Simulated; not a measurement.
# CCSD(T)/def2-SVP (core potential) run of CH5InO2 (SMILES [CH3][In]([OH])[OH])

Aim: the vertical ionisation energy of CH5InO2 at CCSD(T)/def2-SVP (core potential), from 2 runs. 

The calculation is run with an electronic-structure code.

57 further runs of the same task are left out: 1 that didn't finish, 56 set aside as unsound or not needed. Runs told in other sessions of the task aren't counted.

### 1 Starting point

The species is CH5InO2 (9 atoms), meant as a singlet with charge 0. SMILES: `[CH3][In]([OH])[OH]`. The coordinates come from a PBE0-D4/def2-TZVP relaxation. This is one conformer, not always the lowest.

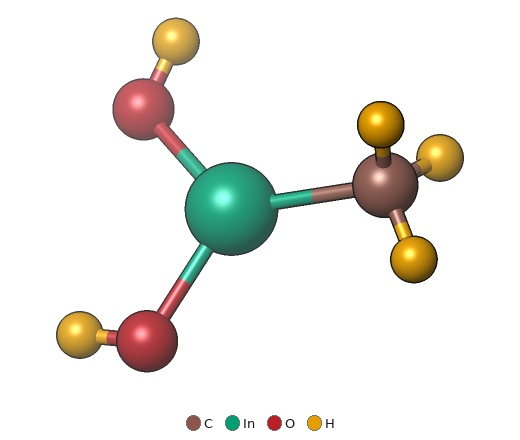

Viewed from a chosen angle; carbon brown, indium teal, oxygen red, hydrogen amber.

### 2 The energy at CCSD(T)/def2-SVP (core potential)

The input, input.yaml:

```yaml
crystal:
  periodic: [false, false, false]
  atoms:
    - {symbol: C, position_ang: [-0.086600, 0.920200, -1.366200]}
    - {symbol: In, position_ang: [0.122900, -0.336100, 0.337800]}
    - {symbol: O, position_ang: [1.440800, -1.806000, 0.500900]}
    - {symbol: O, position_ang: [-0.898600, -0.312900, 2.048600]}
    - {symbol: H, position_ang: [-1.126400, 0.929200, -1.692800]}
    - {symbol: H, position_ang: [0.212100, 1.936300, -1.107700]}
    - {symbol: H, position_ang: [0.547500, 0.548900, -2.169800]}
    - {symbol: H, position_ang: [1.365500, -2.243400, 1.353100]}
    - {symbol: H, position_ang: [-1.577100, 0.363700, 2.096100]}
basis:
  gaussian:
    orbitals: def2-SVP
correlation:
  method: ccsd_t
  frozen_orbitals: {C: 1, H: 0, In: 4, O: 1}
accuracy: high
scf:
  omitted_lower_state_checks: [cluster_reference, increment]
```

Run with:

```bash
$ dft run input.yaml --threads 1 --pin off --max-ram 3480MiB --events-out events.jsonl --progress --plain --runs-dir runs
```

What it wrote:

```text
Warning: RAYON_NUM_THREADS=1 ignored (pool sized by the plan → 1); use --threads N
Functional definition: HF
  name "HF"
  exchange = exact_x
  correlation = 0
these checks for a lower state are left out or cut short: cluster_reference, increment
2222 factors; integrals over basis functions are off by at most 2.0e-8 eV
mean field evaluation 1: about -10322.9446 eV, gradient 5.3e1 eV
mean field evaluation 2: about -10323.0453 eV, gradient 5.3e1 eV
mean field evaluation 4: about -10328.6619 eV, gradient 3.0e0 eV
mean field evaluation 8: about -10328.7142 eV, gradient 2.1e-1 eV
mean field evaluation 16: about -10328.7144 eV, gradient 1.2e-8 eV
mean field -10328.71442279 eV, -379.5732539836 hartree, gradient 1.2e-8 eV, S^2 0.000000; 0 other end points of the search recorded, 0 dependent functions left out
7 core orbitals not correlated: weight in the atoms' cores, before any rotation towards them, 1.000 or more for the frozen orbitals, at most 0.000 for the correlated occupied ones
reference -10328.71442279 eV, -379.5732539836 hartree; 17, 17 occupied and 69, 69 virtual orbitals, 2222 factors
second order -16.89035929 eV of doubles, -0.00000000 eV of singles
cycle   1  -17.07974059 eV  change   -1.9e-1 eV  update   1.1e-1
cycle   2  -17.50531531 eV  change   -4.3e-1 eV  update   3.6e-2
cycle   3  -17.65724045 eV  change   -1.5e-1 eV  update   2.3e-2
cycle   4  -17.65797146 eV  change   -7.3e-4 eV  update   6.6e-3
cycle   5  -17.65308584 eV  change    4.9e-3 eV  update   2.8e-3
cycle   6  -17.65312037 eV  change   -3.5e-5 eV  update   9.8e-4
cycle   7  -17.65284367 eV  change    2.8e-4 eV  update   2.9e-4
cycle   8  -17.65272883 eV  change    1.1e-4 eV  update   9.2e-5
cycle   9  -17.65273636 eV  change   -7.5e-6 eV  update   3.0e-5
cycle  10  -17.65274696 eV  change   -1.1e-5 eV  update   9.5e-6
cycle  11  -17.65273698 eV  change    1.0e-5 eV  update   3.5e-6
cycle  12  -17.65273912 eV  change   -2.1e-6 eV  update   1.3e-6
cycle  13  -17.65273990 eV  change   -7.7e-7 eV  update   4.7e-7
cycle  14  -17.65274048 eV  change   -5.8e-7 eV  update   1.8e-7
cycle  15  -17.65274078 eV  change   -3.0e-7 eV  update   6.9e-8
cycle  16  -17.65274078 eV  change    1.3e-9 eV  update   3.9e-8
cycle  17  -17.65274096 eV  change   -1.8e-7 eV  update   1.2e-7
cycle  18  -17.65274097 eV  change   -1.7e-8 eV  update   3.0e-8
cycle  19  -17.65274097 eV  change    7.5e-9 eV  update   1.0e-8
cycle  20  -17.65274096 eV  change    6.8e-9 eV  update   4.7e-9
cycle  21  -17.65274096 eV  change    3.5e-9 eV  update   1.9e-9
perturbative correction -0.45244790 eV, -0.0166271535 hartree
Total energy: -10346.81961165 eV, -380.2386074018 hartree
Checks for a lower state left out: cluster_reference, increment
```

Wall time 34 s (1 thread of Arm Neoverse V2, shared host); peak memory 0.66 GiB.

### 3 The doublet cation, same level

The input, input.yaml:

```yaml
crystal:
  periodic: [false, false, false]
  atoms:
    - symbol: C
      position_ang: [-0.086600, 0.920200, -1.366200]
    - symbol: In
      position_ang: [0.122900, -0.336100, 0.337800]
    - symbol: O
      position_ang: [1.440800, -1.806000, 0.500900]
    - symbol: O
      position_ang: [-0.898600, -0.312900, 2.048600]
    - symbol: H
      position_ang: [-1.126400, 0.929200, -1.692800]
    - symbol: H
      position_ang: [0.212100, 1.936300, -1.107700]
    - symbol: H
      position_ang: [0.547500, 0.548900, -2.169800]
    - symbol: H
      position_ang: [1.365500, -2.243400, 1.353100]
    - symbol: H
      position_ang: [-1.577100, 0.363700, 2.096100]
basis:
  gaussian:
    orbitals: def2-SVP
scf:
  omitted_lower_state_checks: [cluster_reference, increment]
total_charge: 1
correlation:
  method: ccsd_t
  frozen_orbitals: {C: 1, H: 0, In: 4, O: 1}
accuracy: high
magnetization:
  spin_polarized: true
  initial_magnetization: 1
```

Run with:

```bash
$ dft run input.yaml --threads 1 --pin off --max-ram 3480MiB --events-out events.jsonl --progress --plain --runs-dir runs
```

What it wrote:

```text
Warning: RAYON_NUM_THREADS=1 ignored (pool sized by the plan → 1); use --threads N
Functional definition: HF
  name "HF"
  exchange = exact_x
  correlation = 0
these checks for a lower state are left out or cut short: cluster_reference, increment
2221 factors; integrals over basis functions are off by at most 2.0e-8 eV
mean field evaluation 1: about -10308.2539 eV, gradient 5.1e1 eV
mean field evaluation 2: about -10308.2735 eV, gradient 5.1e1 eV
mean field evaluation 4: about -10318.5827 eV, gradient 3.8e0 eV
mean field evaluation 8: about -10318.8091 eV, gradient 9.4e-1 eV
mean field evaluation 16: about -10319.3441 eV, gradient 1.8e-3 eV
mean field evaluation 32: about -10319.5949 eV, gradient 2.3e0 eV
mean field evaluation 64: about -10318.7617 eV, gradient 2.2e0 eV
mean field evaluation 96: about -10319.1690 eV, gradient 4.3e0 eV
mean field -10319.77233329 eV, -379.2446382554 hartree, gradient 2.1e-8 eV, S^2 0.756080; 12 other end points of the search recorded, 0 dependent functions left out
7 core orbitals not correlated: weight in the atoms' cores, before any rotation towards them, 1.000 or more for the frozen orbitals, at most 0.000 for the correlated occupied ones
reference -10319.77233329 eV, -379.2446382554 hartree; 17, 16 occupied and 69, 70 virtual orbitals, 2221 factors
second order -15.32705389 eV of doubles, -0.00000000 eV of singles
cycle   1  -15.82650364 eV  change   -5.0e-1 eV  update   1.1e-1
cycle   2  -16.20861243 eV  change   -3.8e-1 eV  update   3.7e-2
cycle   3  -16.35206139 eV  change   -1.4e-1 eV  update   3.1e-2
cycle   4  -16.37926999 eV  change   -2.7e-2 eV  update   1.5e-2
cycle   5  -16.37758833 eV  change    1.7e-3 eV  update   1.5e-2
cycle   6  -16.38286471 eV  change   -5.3e-3 eV  update   1.2e-2
cycle   7  -16.39251108 eV  change   -9.6e-3 eV  update   1.0e-2
cycle   8  -16.40220907 eV  change   -9.7e-3 eV  update   6.4e-3
cycle   9  -16.40737970 eV  change   -5.2e-3 eV  update   3.0e-3
cycle  10  -16.40765540 eV  change   -2.8e-4 eV  update   8.2e-4
cycle  11  -16.40763844 eV  change    1.7e-5 eV  update   4.0e-4
cycle  12  -16.40796357 eV  change   -3.3e-4 eV  update   2.1e-4
cycle  13  -16.40793125 eV  change    3.2e-5 eV  update   1.0e-4
cycle  14  -16.40803152 eV  change   -1.0e-4 eV  update   4.9e-5
cycle  15  -16.40801053 eV  change    2.1e-5 eV  update   2.1e-5
cycle  16  -16.40801638 eV  change   -5.8e-6 eV  update   1.1e-5
cycle  17  -16.40801143 eV  change    4.9e-6 eV  update   6.3e-6
cycle  18  -16.40801385 eV  change   -2.4e-6 eV  update   4.2e-6
cycle  19  -16.40801460 eV  change   -7.5e-7 eV  update   3.8e-6
cycle  20  -16.40801611 eV  change   -1.5e-6 eV  update   3.4e-6
cycle  21  -16.40801619 eV  change   -7.8e-8 eV  update   2.9e-6
cycle  22  -16.40801482 eV  change    1.4e-6 eV  update   2.0e-6
cycle  23  -16.40801386 eV  change    9.6e-7 eV  update   1.1e-6
cycle  24  -16.40801428 eV  change   -4.2e-7 eV  update   5.7e-7
cycle  25  -16.40801475 eV  change   -4.7e-7 eV  update   3.7e-7
cycle  26  -16.40801486 eV  change   -1.1e-7 eV  update   2.1e-7
cycle  27  -16.40801499 eV  change   -1.3e-7 eV  update   1.5e-7
cycle  28  -16.40801496 eV  change    2.7e-8 eV  update   1.2e-7
cycle  29  -16.40801495 eV  change    8.0e-9 eV  update   1.0e-7
cycle  30  -16.40801494 eV  change    9.9e-9 eV  update   9.8e-8
cycle  31  -16.40801522 eV  change   -2.8e-7 eV  update   1.4e-7
cycle  32  -16.40801525 eV  change   -2.9e-8 eV  update   9.4e-8
cycle  33  -16.40801527 eV  change   -2.3e-8 eV  update   8.8e-8
cycle  34  -16.40801530 eV  change   -2.5e-8 eV  update   8.3e-8
cycle  35  -16.40801533 eV  change   -3.1e-8 eV  update   7.3e-8
cycle  36  -16.40801532 eV  change    9.8e-9 eV  update   5.6e-8
cycle  37  -16.40801531 eV  change    3.1e-9 eV  update   3.7e-8
cycle  38  -16.40801530 eV  change    1.5e-8 eV  update   2.4e-8
cycle  39  -16.40801529 eV  change    9.8e-9 eV  update   1.5e-8
cycle  40  -16.40801529 eV  change    4.2e-9 eV  update   8.7e-9
cycle  41  -16.40801528 eV  change    4.7e-9 eV  update   5.6e-9
cycle  42  -16.40801528 eV  change    2.3e-9 eV  update   3.4e-9
cycle  43  -16.40801528 eV  change   4.4e-10 eV  update   2.5e-9
perturbative correction -0.44764717 eV, -0.0164507300 hartree
Total energy: -10336.62799574 eV, -379.8640724252 hartree
Checks for a lower state left out: cluster_reference, increment
```

Run time: 3.4 min. Hardware: 1 thread of Arm Neoverse V2, shared host; peak memory 1.5 GiB.

### 4 What came out

Level: CCSD(T)/def2-SVP (core potential), 7 core orbitals frozen.

| quantity | value |
| --- | --- |
| singlet CH5InO2: total energy | -380.23861 Eh |
| singlet CH5InO2: correlation energy (7 core orbitals frozen) | -665.4 mEh |
| singlet CH5InO2: (T) correction | -16.63 mEh |
| singlet CH5InO2: T1 diagnostic | 0.015 |
| doublet cation: total energy | -379.86407 Eh |
| doublet cation: correlation energy (7 core orbitals frozen) | -619.4 mEh |
| doublet cation: (T) correction | -16.45 mEh |
| doublet cation: ⟨S²⟩ of the reference determinant | 0.756 |
| doublet cation: T1 diagnostic | 0.032 |
| vertical ionisation energy (to the doublet cation) | 10.192 eV |

In words: The vertical ionisation energy comes to 10.19 eV (983 kJ/mol). The triples (singlet CH5InO2) make up 2.5 % of the correlation energy. The triples (doublet cation) make up 2.7 % of the correlation energy.
